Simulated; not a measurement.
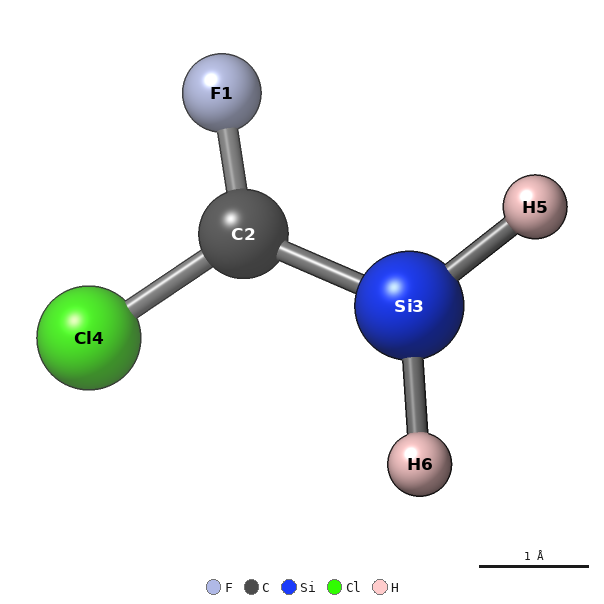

Orthographic view. Atoms fade into the background with distance from the viewer. The computed structure is the end point of a PBE-D4/def2-SVP optimisation. No frequency run is at hand to confirm it as a minimum.

Write a Z-matrix (Å, degrees) in the order of the atom numbers, with these reference atoms: 2 to 1; 3 to 2, 1; 4 to 2, 1, 3; 5 to 3, 2, 1; 6 to 3, 5, 2.

```
F  
C    1   1.338
Si   2   1.756   1   123.8
Cl   2   1.738   1   112.6   3   179.7
H    3   1.488   2   119.3   1    -0.2
H    3   1.486   5   122.0   2   180.0
```

Timing: the calculation behind this (6 atoms in its input) needed 8 s of wall time on 2 threads of Arm Neoverse V1. The host was shared with other jobs. The program was a development build.
